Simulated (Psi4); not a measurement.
**U-wB97X-V/cc-pVTZ run of BF2 (SMILES F[B]F)**

What is the vertical ionisation energy of BF2 at U-wB97X-V/cc-pVTZ? 

Program for the calculation: Psi4 1.11.

## (1) The structure to begin with

The species is BF2 (3 atoms), typed as a doublet with charge 0. SMILES: `F[B]F`. Geometry: relaxed at PBE0-D4/def2-TZVP.

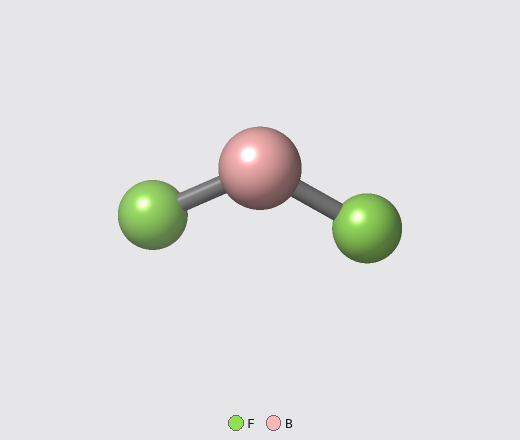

The structure, seen from a chosen angle (fluorine green, boron pink).

## (2) The energy at U-wB97X-V/cc-pVTZ

bf2.xyz reads:

```xyz
3
BF2
F      0.513100    -1.044300     0.160000
B      0.279000     0.240500     0.181300
F     -0.802900     0.738900    -0.354600
```

bf2.py reads:

```python
import psi4

psi4.set_memory(1600000000)
psi4.set_num_threads(1)
psi4.core.set_output_file('output.dat', False)

with open('bf2.xyz') as f:
    atoms = ''.join(f.readlines()[2:])
mol = psi4.geometry('0 2\n' + atoms + 'symmetry c1')

psi4.set_options({
    'basis': 'cc-pVTZ',
    'reference': 'uks',
    'puream': True,
    'e_convergence': 1e-09,
    'd_convergence': 1e-08,
    'scf_type': 'pk',
    'dft_radial_points': 99,
    'dft_spherical_points': 590,
    'maxiter': 200,
})

e_tot = psi4.energy('WB97X-V')
print(f'total energy {e_tot:.8f} hartree = {e_tot * 27.211386:.5f} eV')
for k, v in sorted(psi4.core.scalar_variables().items()):
    print(f'{k:45s} {v:18.10f}')
```

On the command line:

```
$ python bf2.py
```

output.dat:

```text
=> Loading Basis Set <=

    Name: CC-PVTZ
    Role: ORBITAL
    Keyword: BASIS

         ---------------------------------------------------------
                                   SCF
                              UKS Reference
                        1 Threads,   1525 MiB Core
         ---------------------------------------------------------

  ==> Geometry <==

    Molecular point group: c1
    Full point group: Cs

    Geometry (in Angstrom), charge = 0, multiplicity = 2:

[... 89 lines left out ...]
    Weights Tolerance      =       1.00E-15
[... 56 lines left out ...]
   @UKS iter   2:  -224.51533715157976    7.15073e-03   5.56646e-03 DIIS/ADIIS
[... 3 lines left out ...]
   @UKS iter   6:  -224.57866633481748   -1.38708e-06   3.26391e-06 DIIS
[... 3 lines left out ...]
   @UKS iter  10:  -224.57866651605750   -9.15179e-11   2.93558e-08 DIIS
[... 11 lines left out ...]
   @S^2 Expected:                7.500000000E-01
[... 38 lines left out ...]
    Final Occupation by Irrep:
[... 12 lines left out ...]
    Two-Electron Energy =                 159.0554401790771522
[... 3 lines left out ...]
    Total Energy =                       -224.5786665160638336
[... 1 line left out ...]
  UHF NO Occupations:
  HONO-2 :   10  A 1.9997839
  HONO-1 :   11  A 1.9997347
  HONO-0 :   12  A 1.0000000
  LUNO+0 :   13  A 0.0002653
  LUNO+1 :   14  A 0.0002161
  LUNO+2 :   15  A 0.0000526
  LUNO+3 :   16  A 0.0000083

Computation Completed

Properties will be evaluated at   0.000000,   0.000000,   0.000000 [a0]

Properties computed using the SCF density matrix

 Multipole Moments:

 ------------------------------------------------------------------------------------
     Multipole            Electronic (a.u.)      Nuclear  (a.u.)        Total (a.u.)
 ------------------------------------------------------------------------------------

 L = 1.  Multiply by 2.5417464519 to convert [e a0] to [Debye]
 Dipole X            :          0.2314286           -0.1595680            0.0718606
 Dipole Y            :          0.1807832           -0.1247259            0.0560573
 Dipole Z            :          0.0000000            0.0000000            0.0000000
 Magnitude           :                                                    0.0911392

 ------------------------------------------------------------------------------------

	total time  =         25 seconds =       0.42 minutes
```

Standard output:

```text
total energy -224.57866652 hartree = -6111.09678 eV
CURRENT ENERGY                                   -224.5786665161
CURRENT REFERENCE ENERGY                         -224.5786665161
DD SOLVATION ENERGY                                 0.0000000000
DFT FUNCTIONAL TOTAL ENERGY                      -224.5786665161
DFT TOTAL ENERGY                                 -224.5786665161
DFT VV10 ENERGY                                     0.0971358266
DFT XC ENERGY                                     -17.9291637397
GRID ELECTRONS ALPHA                               11.9999999763
GRID ELECTRONS BETA                                10.9999999827
GRID ELECTRONS TOTAL                               22.9999999590
NUCLEAR REPULSION ENERGY                           55.3022842978
ONE-ELECTRON ENERGY                              -421.1043630798
PCM POLARIZATION ENERGY                             0.0000000000
PE ENERGY                                           0.0000000000
SCF ITERATION ENERGY                             -224.5786665161
SCF ITERATIONS                                     11.0000000000
SCF TOTAL ENERGY                                 -224.5786665161
TWO-ELECTRON ENERGY                               159.0554401791
XC GRID RADIAL POINTS                              99.0000000000
XC GRID SPHERICAL POINTS                          590.0000000000
XC GRID TOTAL POINTS                           170367.0000000000
```

Wall time 27 s (1 thread of Intel Xeon Platinum 8375C at 2.90GHz (Ice Lake), shared host); peak memory 0.8 GiB.

## (3) The singlet cation

bf2.dat reads:

```
memory 1600 mb

molecule {
  1 1
  F      0.96961847    -1.97344099     0.30235618
  B      0.52723359     0.45447913     0.34260735
  F     -1.51726111     1.39631863    -0.67009688
  units au
  symmetry c1
  no_reorient
  no_com
}

set basis cc-pVTZ
set puream true
set e_convergence 1e-09
set d_convergence 1e-08
set scf_type pk
set dft_radial_points 99
set dft_spherical_points 590

E, wfn = energy('wb97x-v', return_wfn=True)
```

On the command line:

```
$ psi4 bf2.dat bf2.out -n 1
```

bf2.out:

```text
Psi4 1.11 release

   => Loading Basis Set <=

    Name: CC-PVTZ
    Role: ORBITAL
    Keyword: BASIS

         ---------------------------------------------------------
                                   SCF
                              RKS Reference
                        1 Threads,   1525 MiB Core
         ---------------------------------------------------------

  ==> Geometry <==

    Molecular point group: c1
    Full point group: C1

    Geometry (in Bohr), charge = 1, multiplicity = 1:

[... 145 lines left out ...]
   @RKS iter   1:  -224.11296086426981   -2.26166e-01   5.23518e-03 ADIIS/DIIS
[... 3 lines left out ...]
   @RKS iter   5:  -224.20259231742023   -2.44602e-05   1.67285e-05 DIIS
[... 3 lines left out ...]
   @RKS iter   9:  -224.20259573845419   -7.61446e-10   1.07488e-07 DIIS
[... 28 lines left out ...]
    Final Occupation by Irrep:
[... 11 lines left out ...]
    Two-Electron Energy =                 151.5570474053782846
[... 3 lines left out ...]
    Total Energy =                       -224.2025957385545780
[... 1 line left out ...]
Computation Completed

Properties will be evaluated at   0.000000,   0.000000,   0.000000 [a0]

Properties computed using the SCF density matrix

 Multipole Moments:

 ------------------------------------------------------------------------------------
     Multipole            Electronic (a.u.)      Nuclear  (a.u.)        Total (a.u.)
 ------------------------------------------------------------------------------------

 L = 1.  Multiply by 2.5417464519 to convert [e a0] to [Debye]
 Dipole X            :          3.1114159           -2.2926158            0.8188001
 Dipole Y            :          3.6465838           -2.9217056            0.7248782
 Dipole Z            :          2.1308573           -1.5966296            0.5342278
 Magnitude           :                                                    1.2170790

 ------------------------------------------------------------------------------------

	total time  =         21 seconds =       0.35 minutes

    Psi4 run time: 0:00:21.14
```

Wall time 22 s (1 thread of Intel Xeon Platinum 8375C at 2.90GHz (Ice Lake), shared host); peak memory 0.79 GiB.

## (4) What came out

Level: U-wB97X-V/cc-pVTZ.

| quantity | value |
| --- | --- |
| doublet BF2: total energy | -224.57867 Eh |
| doublet BF2: dipole moment | 0.23 D |
| doublet BF2: HOMO energy (highest over α and β) | -9.51 eV |
| doublet BF2: LUMO energy (lowest over α and β) | -0.30 eV |
| doublet BF2: ⟨S²⟩ | 0.751 |
| singlet cation: total energy | -224.20260 Eh |
| singlet cation: HOMO energy | -23.76 eV |
| singlet cation: LUMO energy | -10.74 eV |
| singlet cation: HOMO–LUMO gap | 13.02 eV |
| vertical ionisation energy (to the singlet cation) | 10.233 eV |

In words: The vertical ionisation energy comes to 10.23 eV (236 kcal/mol). The negative HOMO energy of the first species, 9.51 eV, lies 0.73 eV below that difference.
